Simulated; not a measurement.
# Cd/MgO/TaN, plane by plane

A film of MgO between Cd and TaN, with empty space beyond the electrodes. The atoms were relaxed with PBE.

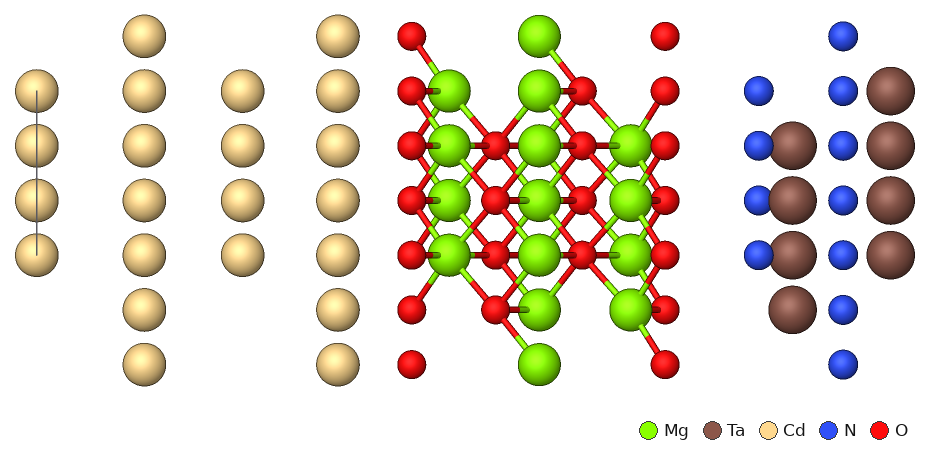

MgO has the rock-salt structure here. Left to right the picture shows four planes of Cd, seven planes that each hold Mg or O, and four planes of TaN. From its first to its last plane the MgO film measures 7.02 Å. Next to it the electrodes' nearest planes stand 2.04 Å away on the left and 2.59 Å on the right. To share one net in the plane, the materials are stretched (+) or compressed (−) along the interface: MgO by +0.8 % and TaN by −3.0 %.

```
plane  atoms  distance to the next (Å)
    1   1 Cd                      2.98
    2   1 Cd                      2.72
    3   1 Cd                      2.64
    4   1 Cd                      2.04
    5    1 O                      1.04
    6   1 Mg                      1.29
    7    1 O                      1.21
    8   1 Mg                      1.19
    9    1 O                      1.34
   10   1 Mg                      0.95
   11    1 O                      2.59
   12    1 N                      0.94
   13   1 Ta                      1.40
   14    1 N                      1.32
   15   1 Ta
```

Cost of the run (relaxation of atoms, PBE, Mg3Ta2Cd4N2O4, 15 atoms, k-mesh 8×8×1, cutoff 420 eV): 78 s of wall time on 4 threads of Arm Neoverse V1, shared host.
